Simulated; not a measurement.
## Pb2SeO (built on the sites of a database entry of PbSe), mode at Γ of 167.7i cm⁻¹, pattern of space group no. 8: energy from the parent against largest atomic shift, fitted and tested on a withheld row

System: Pb2SeO (built on the sites of a database entry of PbSe), mode at Γ of 167.7i cm⁻¹, pattern of space group no. 8, 2 Pb, 1 Se and 1 O in the cell. Cell as run: a = 6.774, b = 6.774, c = 3.866 Å, angles 90.0, 90.0, 148.1°, 4 atoms. From the study “What Pb2SeO (built on the sites of a database entry of PbSe) distorts into”.

Method: DFT PBEsol, scalar-relativistic, plane waves, PAW. Settings shared by all rows: cutoff 420 eV. Each path keeps the symmetry of its pattern, so a lower phase may lie along a pattern not tried. Spin-orbit coupling is left out, which can matter for the heavy elements here. The starting cell was built on a prototype and not taken from a measurement, so the phase need not exist.

The table, with one value held back:

```tsv
largest atomic shift (Å)	energy from the parent (meV/atom)
0	0.00
0.04	-0.36
0.08	-1.42
0.14	-4.23
0.22	-9.81
0.32	-18.37
0.45	?
0.6	-30.19
```

Q: Fit the rows given and predict the energy from the parent at largest atomic shift = 0.45 Å.

**Law.** Measured from the parent, where it is zero, the energy is expanded in even powers of the amplitude, as for a mode whose two signs are alike. In symbols, E = c2 u² + c4 u⁴ + c6 u⁶, with energy from the parent in meV/atom.

**Fit.** Least squares on 6 rows gives c2 = -224.643, c4 = 462.153 and c6 = -197.478.

```tsv
largest atomic shift (Å)	computed	fit	computed − fit
0.04	-0.36	-0.358	-0.002
0.08	-1.42	-1.419	-0.001
0.14	-4.23	-4.227	-0.003
0.22	-9.81	-9.812	0.002
0.32	-18.37	-18.369	-0.001
0.6	-30.19	-30.190	0.000
```

The quadratic term is negative, so the parent is unstable along this mode; the fit's minimum lies at u = 0.549 Å, 31.1 meV/atom down.

**Prediction.** At largest atomic shift = 0.45 Å the law predicts -28.179 meV/atom. The computed value is -28.22 meV/atom, 0.041 below the prediction (0.1 % of it). The row lies between fitted rows, so this is an interpolation. The miss is 22 times the rms residual of the fit, 0.002.

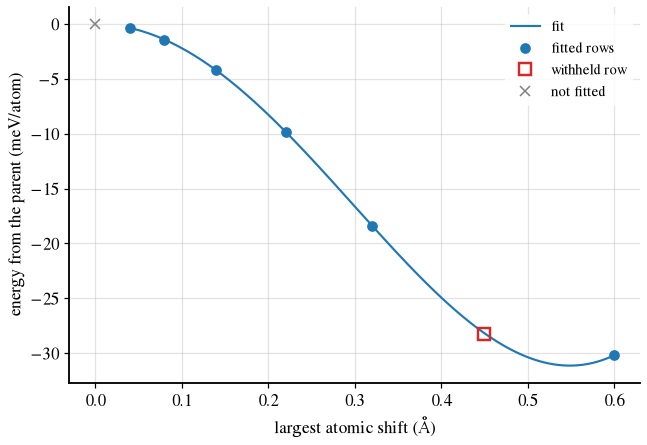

The rows, the fitted law and the withheld row.

Measured cost of this study's runs, whether or not they are used above (PBEsol, Pb2SeO, 4 atoms, cutoff 420 eV), all on 8 threads of Intel Xeon Platinum 8488C (Sapphire Rapids), shared host:

| run | k-mesh | runs | wall time |
| --- | --- | --- | --- |
| SCF | 6×6×4 | 1 | 1.2 s |
| cell relaxation | 6×6×6 | 1 | 11 s |
| cell relaxation | 12×12×10 | 1 | 2.9 min |
| cell relaxation | 8×8×8 | 3 | 6.1 to 73 s each |
| DFPT phonons | 8×8×8 | 1 | 3 min |
| SCF | 8×8×8 | 17 | 2.7 to 5.7 s each |
| cell relaxation | 6×6×4 | 1 | 10 s |
| DFPT phonons | 6×6×4 | 1 | 65 s |

[Logs are printed without paths, hosts, clocks, repeated set-up lines and the standing remarks that a program may print on its own settings, such as how far it seeks lower states.]

[Hosts, paths, dates, database ids (printed as entryN), source tags and the programs' standing remarks are cut or masked in the printed files.]
